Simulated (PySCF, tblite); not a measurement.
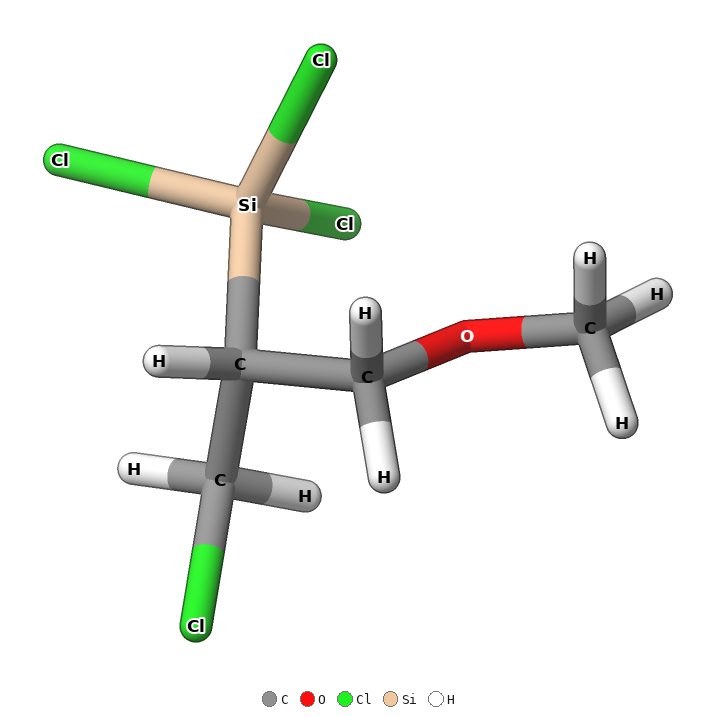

Rendered structure (stick style).

The geometry was computed by an optimisation with GFN2-xTB. A GFN2-xTB frequency run at this geometry shows a minimum.

Question: Give the formula.

Answer: C₄H₈Cl₄OSi, 18 atoms: 4 carbon, 8 hydrogen, 4 chlorine, 1 oxygen and 1 silicon.

Question: Count the bonded pairs by element.

Answer: 8 C–H, 3 Cl–Si, 2 C–O, 2 C–C, 1 C–Cl, 1 C–Si.

Question: Give a SMILES string for it.

Answer: COC[C@H](CCl)[Si](Cl)(Cl)Cl

Question: Give the symmetry (Schoenflies symbol).

Answer: C1.

Question: Does it have rings?

Answer: It has no ring.

The parts below concern this one geometry. Atoms keep their numbers from picture to picture.

**Shape**

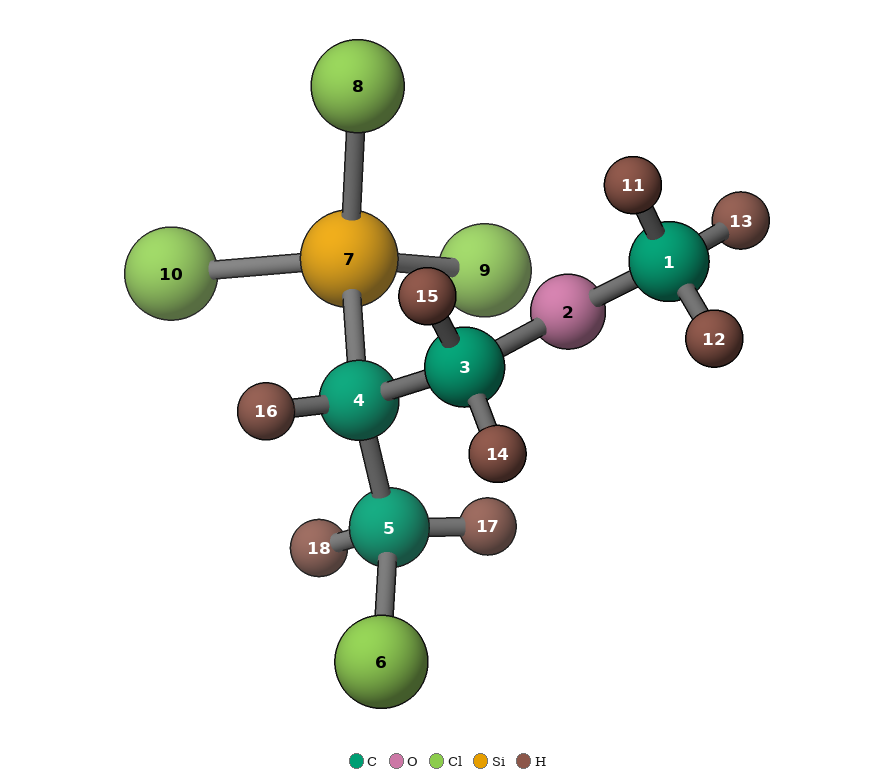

Atoms carry their numbers in the input. A GFN2-xTB frequency run at this geometry shows a minimum.

Which atoms are bonded, and how long are the bonds? Leave out bonds to hydrogen.

```json
{"bond": "C1–O2", "length (Å)": "1.405", "order": "single"}
{"bond": "O2–C3", "length (Å)": "1.411", "order": "single"}
{"bond": "C3–C4", "length (Å)": "1.526", "order": "single"}
{"bond": "C4–C5", "length (Å)": "1.521", "order": "single"}
{"bond": "C4–Si7", "length (Å)": "1.927", "order": "single"}
{"bond": "C5–Cl6", "length (Å)": "1.786", "order": "single"}
{"bond": "Si7–Cl8", "length (Å)": "2.013", "order": "single"}
{"bond": "Si7–Cl9", "length (Å)": "2.009", "order": "single"}
{"bond": "Si7–Cl10", "length (Å)": "2.034", "order": "single"}
```

**NMR shielding**

The questions are on isotropic NMR shieldings of the H atoms. A GFN2-xTB frequency run at this geometry shows a minimum. Properties computed with GIAO PBE0/pcSseg-1 NMR shielding, non-relativistic, gas phase (PySCF 2.14.0).

Question: Which H atom is the most shielded (lowest chemical shift)?

Answer: H16 (30.11 ppm).

Question: Which H atom is the least shielded (highest chemical shift)?

Answer: H14 (27.62 ppm).

Question: How wide is the range of H shifts?

Answer: 2.49 ppm.

Give the isotropic NMR shieldings of the H atoms atom by atom.

| atom | σ (ppm) |
| --- | --- |
| H11 | 28.46 |
| H12 | 28.37 |
| H13 | 27.86 |
| H14 | 27.62 |
| H15 | 28.34 |
| H16 | 30.11 |
| H17 | 27.86 |
| H18 | 27.98 |

**Electronic properties**

A GFN2-xTB frequency run at this geometry shows a minimum. Level of theory: PBE0/pcSseg-1, gas phase (PySCF 2.14.0).

Predict the main results.

- dipole moment: 2.23 D
- HOMO energy (Kohn–Sham orbital): −7.99 eV
- LUMO energy (Kohn–Sham orbital): 0.09 eV
- HOMO–LUMO gap: 8.07 eV

**Charges**

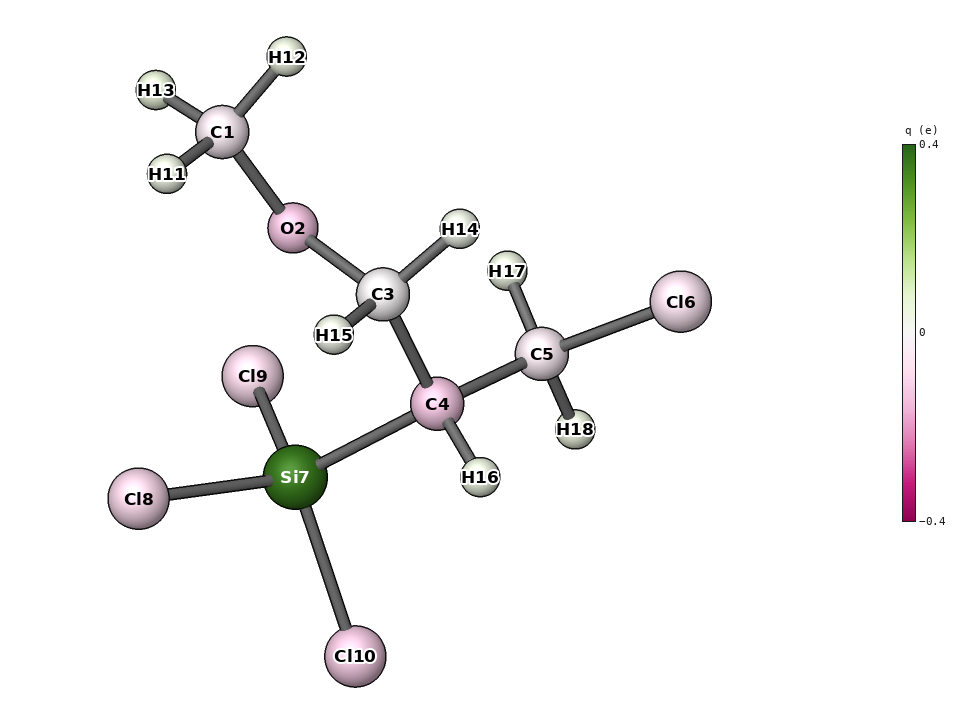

Atoms are coloured by their Hirshfeld charges. A GFN2-xTB frequency run at this geometry shows a minimum. Properties computed with PBE0/pcSseg-1, gas phase (PySCF 2.14.0).

List the Hirshfeld charges.

| atom | value (e) |
| --- | --- |
| C1 | −0.04 |
| O2 | −0.13 |
| C3 | −0.01 |
| C4 | −0.12 |
| C5 | −0.04 |
| Cl6 | −0.06 |
| Si7 | 0.37 |
| Cl8 | −0.09 |
| Cl9 | −0.09 |
| Cl10 | −0.12 |
| H11 | 0.04 |
| H12 | 0.04 |
| H13 | 0.05 |
| H14 | 0.03 |
| H15 | 0.03 |
| H16 | 0.04 |
| H17 | 0.04 |
| H18 | 0.04 |

The geometry is semi-empirical. Around Si such bond lengths and angles can be off by a tenth of an ångström or more and by several degrees, and values that hang on the shape move with them.

Wall-clock times with 18 atoms in the input: PBE0/pcSseg-1 NMR shielding in PySCF, 2 min, on one thread of Arm Neoverse N1. The hosts were shared with other jobs, which can slow a run.
